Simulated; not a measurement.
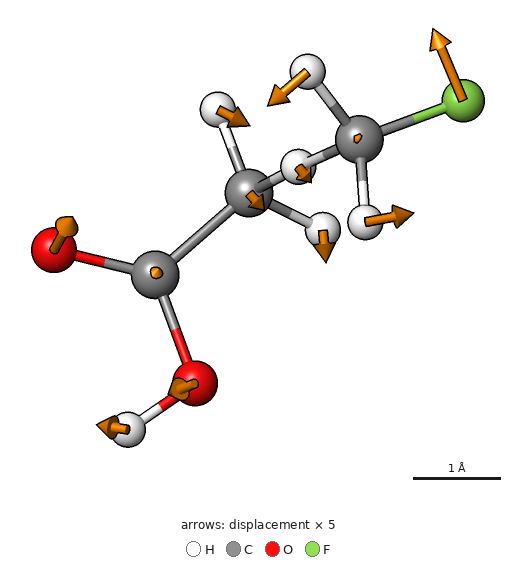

This is a saddle-point search of C3H6FO2 (multiplicity 2). The starting structure is drawn; orange arrows show the displacements, 5 times their true length. The two geometries are superimposed by the best rigid fit.

A ball-and-stick model, seen from a free direction.

The reaction that was planned forms H1–C6 and breaks H1–C2 (atoms numbered from 1 in input order).

All numbers below come from an electronic-structure code, UKS PBE0-D4/def2-TZVP.

What happened in the run?

Answer. The F atom moves most after the best rigid fit: 0.18 Å. By element the largest moves are F 0.18 Å, O 0.15 Å, H 0.13 Å, C 0.06 Å. Near-neighbour distances that change, for instance: C–H 1.095 → 1.086 Å, C–H 1.334 → 1.325 Å, C–F 1.340 → 1.348 Å, C–C 1.471 → 1.465 Å. The search converged after 27 steps with a largest force component of 0.0016 eV/Å and a curvature of −15.39 eV/Å² along the mode that it followed. The run took about 600 s of wall time on a shared GPU.

Hardware: one NVIDIA H100 GPU, with 2 threads (processor not recorded). The GPU was shared with other jobs. The program was a development build.
